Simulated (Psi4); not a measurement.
# C4H7ClO (2-chloroethyl vinyl ether) at BLYP/6-31G(d) (spherical functions)

Aim: the energy change on altering one bond length of C4H7ClO (2-chloroethyl vinyl ether) at BLYP/6-31G* (spherical functions), from 2 runs. 

Program for the calculation: Psi4 1.11.

1 further run of the same task is left out (it didn't finish). Runs told in other sessions of the task aren't counted.

**1. The molecule**

C4H7ClO has 13 atoms, charge 0, and is taken as a singlet. As SMILES, `C=COCCCl`. The shape is that of a PBE0-D4/def2-TZVP optimisation. This is one conformer, not always the lowest.

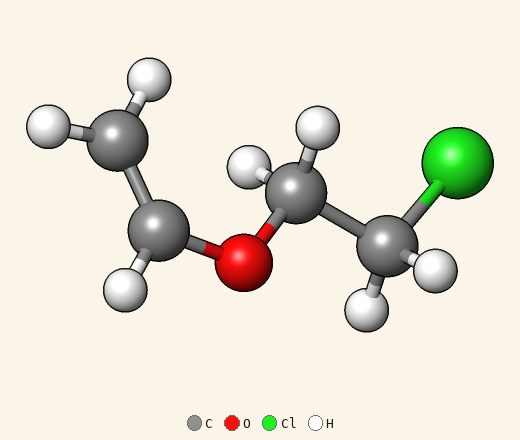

The structure, seen from a chosen angle (carbon grey, oxygen red, chlorine green, hydrogen white).

**2. Energy and forces at BLYP/6-31G(d) (spherical functions)**

c4h7clo.xyz

```xyz
13
C4H7ClO
C      2.153940    -0.238330     0.567060
C      1.519120     0.786680     0.009150
O      0.213470     0.874840    -0.311790
C     -0.584410    -0.251350    -0.024760
C     -1.985660     0.087550    -0.468600
Cl    -3.061190    -1.287150    -0.140360
H      3.213270    -0.147440     0.761250
H      1.670210    -1.165790     0.841020
H      2.030720     1.705690    -0.254990
H     -0.564450    -0.472190     1.048720
H     -0.213600    -1.131510    -0.562690
H     -2.371250     0.949260     0.073940
H     -2.020180     0.289730    -1.537940
```

c4h7clo.py

```python
import psi4

psi4.set_memory(2200000000)
psi4.set_num_threads(1)
psi4.set_output_file('run.log', False)

with open('c4h7clo.xyz') as f:
    atoms = ''.join(f.readlines()[2:])
m = psi4.geometry('0 1\n' + atoms + 'symmetry c1')

options = {'puream': True, 'e_convergence': 1e-09, 'd_convergence': 1e-08, 'scf_type': 'pk', 'dft_radial_points': 99, 'dft_spherical_points': 590}
psi4.set_options(options)

e_tot = psi4.gradient('blyp/6-31G*', molecule=m)
print('gradient / Eh bohr^-1')
print(e_tot.np.round(6))
for k, v in sorted(psi4.core.scalar_variables().items()):
    print(f'{k:45s} {v:18.10f}')
```

Run with:

```sh
$ python c4h7clo.py
```

run.log:

```text
[...]
  Running in c1 symmetry.
[...]
  Nuclear repulsion =  277.781626051596788
[...]
  Multiplicity = 1
[...]
  Nalpha       = 28
  Nbeta        = 28
[...]
    Number of basis functions: 102
[...]
   @RKS iter   1:  -691.44215218519059   -1.43119e-02   8.86547e-03 DIIS/ADIIS
[...]
   @RKS iter  13:  -691.89052317160611    0.00000e+00   3.29058e-09 DIIS
[...]
    Orbital Energies [Eh]
    ---------------------
    Doubly Occupied:
       1A   -100.721578     2A    -18.829822     3A     -9.980349
       4A     -9.976439     5A     -9.968418     6A     -9.897847
       7A     -9.166744     8A     -7.000458     9A     -6.988908
      10A     -6.988687    11A     -0.980050    12A     -0.786682
      13A     -0.694283    14A     -0.648680    15A     -0.573490
      16A     -0.514847    17A     -0.454088    18A     -0.450373
      19A     -0.422040    20A     -0.373239    21A     -0.372354
      22A     -0.365231    23A     -0.331808    24A     -0.294207
      25A     -0.291959    26A     -0.256143    27A     -0.253259
      28A     -0.190446
[...]
  @RKS Final Energy:  -691.89052317160611
   => Energetics <=
    Nuclear Repulsion Energy =            277.7816260515967883
    One-Electron Energy =               -1500.0802651373837762
    Two-Electron Energy =                 591.5163172524393076
    DFT Exchange-Correlation Energy =     -61.1082013382583540
    Empirical Dispersion Energy =           0.0000000000000000
    VV10 Nonlocal Energy =                  0.0000000000000000
    Total Energy =                       -691.8905231716061053
[...]
 Multipole Moments:
 ------------------------------------------------------------------------------------
     Multipole            Electronic (a.u.)      Nuclear  (a.u.)        Total (a.u.)
 ------------------------------------------------------------------------------------
 L = 1.  Multiply by 2.5417464519 to convert [e a0] to [Debye]
 Dipole X            :         -8.8370890            9.1640743            0.3269854
 Dipole Y            :         -2.3141479            2.6145007            0.3003528
 Dipole Z            :         -0.9793478            0.9278683           -0.0514794
 Magnitude           :                                                    0.4469691
[...]
  -Total Gradient:
     Atom            X                  Y                   Z
    ------   -----------------  -----------------  -----------------
       1       -0.008554379916     0.011342591692    -0.006514824279
       2       -0.007708991522    -0.009792441329     0.002307705140
       3        0.009846789736    -0.016248283532     0.008802331648
       4        0.001038446193     0.007876532499    -0.002984799622
       5       -0.000646446228    -0.008989823789     0.003529750176
       6        0.014576854807     0.016551951755    -0.003597074914
       7       -0.006882932412     0.000550853146    -0.001722752926
       8        0.001515793693     0.005790912151    -0.002032268639
       9       -0.002562245431    -0.006215290812     0.001994398844
      10       -0.000268563183     0.002056249759    -0.006503466614
      11       -0.002283667714     0.005827143120     0.002716018849
      12        0.001976456770    -0.006280651584    -0.002669404218
[...]
```

The script printed:

```text
gradient / Eh bohr^-1
[[-8.5540e-03  1.1343e-02 -6.5150e-03]
 [-7.7090e-03 -9.7920e-03  2.3080e-03]
 [ 9.8470e-03 -1.6248e-02  8.8020e-03]
 [ 1.0380e-03  7.8770e-03 -2.9850e-03]
 [-6.4600e-04 -8.9900e-03  3.5300e-03]
 [ 1.4577e-02  1.6552e-02 -3.5970e-03]
 [-6.8830e-03  5.5100e-04 -1.7230e-03]
 [ 1.5160e-03  5.7910e-03 -2.0320e-03]
 [-2.5620e-03 -6.2150e-03  1.9940e-03]
 [-2.6900e-04  2.0560e-03 -6.5030e-03]
 [-2.2840e-03  5.8270e-03  2.7160e-03]
 [ 1.9760e-03 -6.2810e-03 -2.6690e-03]
 [-5.5000e-05 -2.4620e-03  6.6700e-03]]
CURRENT ENERGY                                   -691.8905231716
CURRENT REFERENCE ENERGY                         -691.8905231716
DD SOLVATION ENERGY                                 0.0000000000
DFT FUNCTIONAL TOTAL ENERGY                      -691.8905231716
DFT TOTAL ENERGY                                 -691.8905231716
DFT VV10 ENERGY                                     0.0000000000
DFT XC ENERGY                                     -61.1082013383
GRID ELECTRONS ALPHA                               27.9999989941
GRID ELECTRONS BETA                                27.9999989941
GRID ELECTRONS TOTAL                               55.9999979881
NUCLEAR REPULSION ENERGY                          277.7816260516
ONE-ELECTRON ENERGY                             -1500.0802651374
PCM POLARIZATION ENERGY                             0.0000000000
PE ENERGY                                           0.0000000000
SCF ITERATION ENERGY                             -691.8905231716
SCF ITERATIONS                                     13.0000000000
SCF TOTAL ENERGY                                 -691.8905231716
TWO-ELECTRON ENERGY                               591.5163172524
XC GRID RADIAL POINTS                              99.0000000000
XC GRID SPHERICAL POINTS                          590.0000000000
XC GRID TOTAL POINTS                           704544.0000000000
```

It took 91 s on 1 thread of Intel Xeon Platinum 8259CL at 2.50GHz (Skylake/Cascade Lake), shared host; peak memory 1 GiB.

**3. The distorted shape**

run_ase.py

```python
import numpy as np
from ase.calculators.psi4 import Psi4
from ase import Atoms

a = Atoms(['C', 'C', 'O', 'C', 'C', 'Cl', 'H', 'H', 'H', 'H', 'H', 'H', 'H'], positions=[
    [2.164297, -0.298987, 0.887879],
    [1.529477, 0.726023, 0.329969],
    [0.223827, 0.814183, 0.009029],
    [-0.574053, -0.312007, 0.296059],
    [-1.975303, 0.026893, -0.147781],
    [-3.050833, -1.347807, 0.180459],
    [3.223627, -0.208097, 1.082069],
    [1.680567, -1.226447, 1.161839],
    [2.041077, 1.645033, 0.065829],
    [-0.554093, -0.532847, 1.369539],
    [-0.203243, -1.192167, -0.241871],
    [-2.360893, 0.888603, 0.394759],
    [-2.020180, 0.289730, -1.537940],
])
calc = Psi4(atoms=a, method='blyp', basis='6-31G*', memory='2200MB', num_threads=1, charge=0, multiplicity=1, label='c4h7clo')
calc.psi4.set_options({'puream': True, 'e_convergence': 1e-09, 'd_convergence': 1e-08, 'scf_type': 'pk', 'dft_radial_points': 99, 'dft_spherical_points': 590})
a.calc = calc

forces = a.get_forces()
print(f'energy: {a.get_potential_energy():.6f} eV')
print('forces / eV A^-1')
print(np.round(forces, 5))
```

Run with:

```sh
$ python run_ase.py
```

c4h7clo.dat, shortened:

```text
[...]
  Running in c1 symmetry.
[...]
  Nuclear repulsion =  276.375735559894338
[...]
  Multiplicity = 1
[...]
  Nalpha       = 28
  Nbeta        = 28
[...]
    Number of basis functions: 102
[...]
   @RKS iter   1:  -691.41173278871383   -7.59129e-02   8.78162e-03 DIIS/ADIIS
[...]
   @RKS iter  14:  -691.85767263903449   -1.93268e-12   1.36873e-09 DIIS
[...]
  @RKS Final Energy:  -691.85767263903449
   => Energetics <=
    Nuclear Repulsion Energy =            276.3757355598943377
    One-Electron Energy =               -1497.2519308223627377
    Two-Electron Energy =                 590.0348888140150621
    DFT Exchange-Correlation Energy =     -61.0163661905811452
    Empirical Dispersion Energy =           0.0000000000000000
    VV10 Nonlocal Energy =                  0.0000000000000000
    Total Energy =                       -691.8576726390344902
[...]
 Multipole Moments:
 ------------------------------------------------------------------------------------
     Multipole            Electronic (a.u.)      Nuclear  (a.u.)        Total (a.u.)
 ------------------------------------------------------------------------------------
[...]
  -Total Gradient:
     Atom            X                  Y                   Z
    ------   -----------------  -----------------  -----------------
       1       -0.008635962978     0.011306507471    -0.006572374212
       2       -0.007462721257    -0.009691910524     0.002166592045
       3        0.009604999845    -0.015838705002     0.007927589103
       4        0.001459205691     0.006200941698     0.005615831628
       5        0.003765550235    -0.016955363749     0.077147836987
       6        0.011657150589     0.012487494506    -0.001845918664
       7       -0.006880137852     0.000602183711    -0.001718812297
       8        0.001492292532     0.005860537724    -0.002035925553
       9       -0.002504955201    -0.006198020743     0.002018131375
      10        0.000960814004     0.001707801936    -0.007211349117
      11       -0.002331237600     0.005866822229     0.002084964149
      12        0.002867311029    -0.007397920994     0.003242771025
[...]
```

Standard output:

```text
energy: -18826.406204 eV
forces / eV A^-1
[[ 0.44408 -0.5814   0.33797]
 [ 0.38375  0.49838 -0.11141]
 [-0.49391  0.81446 -0.40765]
 [-0.07504 -0.31887 -0.28878]
 [-0.19363  0.87188 -3.9671 ]
 [-0.59943 -0.64213  0.09492]
 [ 0.35379 -0.03097  0.08838]
 [-0.07674 -0.30136  0.10469]
 [ 0.12881  0.31872 -0.10378]
 [-0.04941 -0.08782  0.37082]
 [ 0.11988 -0.30168 -0.10721]
 [-0.14744  0.38042 -0.16675]
 [ 0.20569 -0.62007  4.15599]]
```

Wall time 92 s (1 thread of Intel Xeon Platinum 8259CL at 2.50GHz (Skylake/Cascade Lake), shared host); peak memory 1 GiB.

**4. What came out**

At BLYP/6-31G* (spherical functions):

| quantity | value |
| --- | --- |
| first shape: total energy | -691.89052 Eh |
| first shape: dipole moment | 1.14 D |
| first shape: HOMO energy | -5.18 eV |
| first shape: LUMO energy | 0.03 eV |
| first shape: HOMO–LUMO gap | 5.21 eV |
| first shape: largest force on an atom | 1.149 eV/Å |
| distorted shape: total energy | -691.85767 Eh |
| distorted shape: dipole moment | 1.04 D |
| distorted shape: HOMO energy | -5.19 eV |
| distorted shape: LUMO energy | -0.21 eV |
| distorted shape: HOMO–LUMO gap | 4.98 eV |
| distorted shape: largest force on an atom | 4.207 eV/Å |
| energy change with the C5–H13 bond stretched from 1.089 to 1.415 Å | 0.894 eV |

In words: With the C5–H13 bond stretched from 1.089 to 1.415 Å the energy rises by 0.89 eV (86.2 kJ/mol). The first shape isn't relaxed at this level, so the change isn't measured from a minimum. The largest force (first shape) is 1.15 eV/Å: the shape isn't a stationary point for this species at this level.
